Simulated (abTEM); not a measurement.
# Atom columns of CsI along [001]: a STEM simulation

CsI, cubic, space group Pm3̄m (No. 221), with a = 4.676 Å. Multislice simulation (abTEM) with 200 keV electrons focused to a probe of 25 mrad half-angle, through 19 Å of crystal along [001], averaged over 2 snapshots of vibrating atoms. The potential is that of free atoms plus the change by bonding from a density by PBE in GPAW (a 450 eV cutoff and 4 × 4 × 4 k-points). The annular bright-field detector collects from 12 to 25 mrad. Symbols in the lower left quarter mark the atom columns.

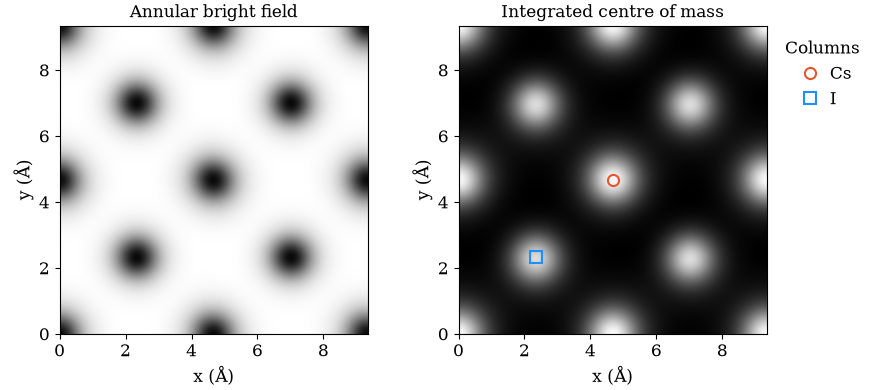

In the annular bright field atoms are dark: the I column lies about 24 % under the open gap and Cs about 24 %. The integrated centre-of-mass signal is built from the deflection of the beam and is bright on the atoms; here the Cs column is the brightest and I the faintest of the columns.

Measured cost: 45 s on 1 thread of Arm Neoverse V2, shared host (abTEM, STEM image, CsI).
